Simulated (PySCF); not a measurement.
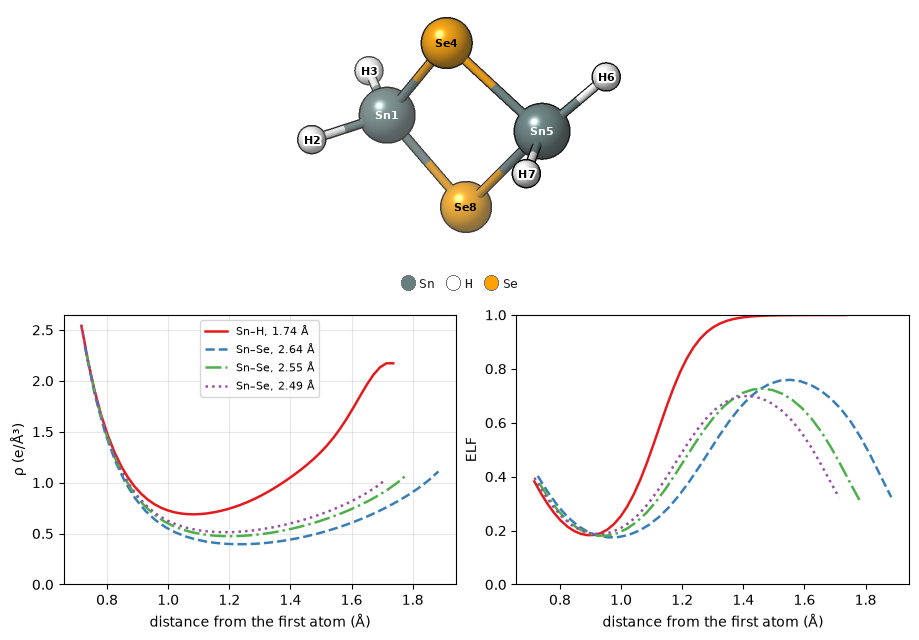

Figure. H4Se2Sn2 (charge −1, doublet). Electron density and ELF along straight lines between neighbouring atoms. The curves leave out the atomic cores. The structure is drawn too.

Geometry: PBE0-D3(BJ)/ma-def2-SVP; core potentials replace the inner electrons of Sn.

Method: PySCF 2.14.0, density-fitted response routines, DFT single point, gas phase, functional BP86.

Input file:

```
{"job": {"kind": "sp", "xc": "BP86", "basis": "ma-def2-SVP", "d3": "d3bj", "grid": 2}, "charge": -1, "multiplicity": 2}
Sn     1.431796    -0.042945     0.753520
H      2.919301     0.108636    -0.129128
H      1.860701     0.179571     2.421340
Se    -0.206753     1.758248     0.008916
Sn    -1.845216    -0.182313    -0.727588
H     -3.364484     0.775157    -0.629759
H     -1.613569    -0.203208    -2.475943
Se     0.185252    -2.153451     0.304088
```

Command:

```sh
OMP_NUM_THREADS=1 python redox_run.py task.json out
```

What can be read from the curves?

Sn–H (1.74 Å): the density is about 1.1 e/Å³ at the midpoint; the ELF climbs to about 1 towards the hydrogen.
Sn–Se (2.64 Å): the density is about 0.41 e/Å³ at the midpoint; the ELF peaks at about 0.75 in the valence shell of Se, 1.1 Å from its nucleus, and drops to about 0.15 between the two atoms.
Sn–Se (2.55 Å): ρ at the midpoint is about 0.48 e/Å³; the ELF peaks at about 0.75 in the valence shell of Se, 1.1 Å from its nucleus, and drops to about 0.20 between the two atoms.
Sn–Se (2.49 Å): ρ is about 0.52 e/Å³ halfway; the ELF peaks at about 0.70 in the valence shell of Se, 1.1 Å from its nucleus, and drops to about 0.20 between the two atoms.

The PySCF run behind this (8 atoms in its input) needed 27 s on one thread of Arm Neoverse V2, with a peak memory of 0.47 GiB. The host was shared with other jobs, which can slow a run.
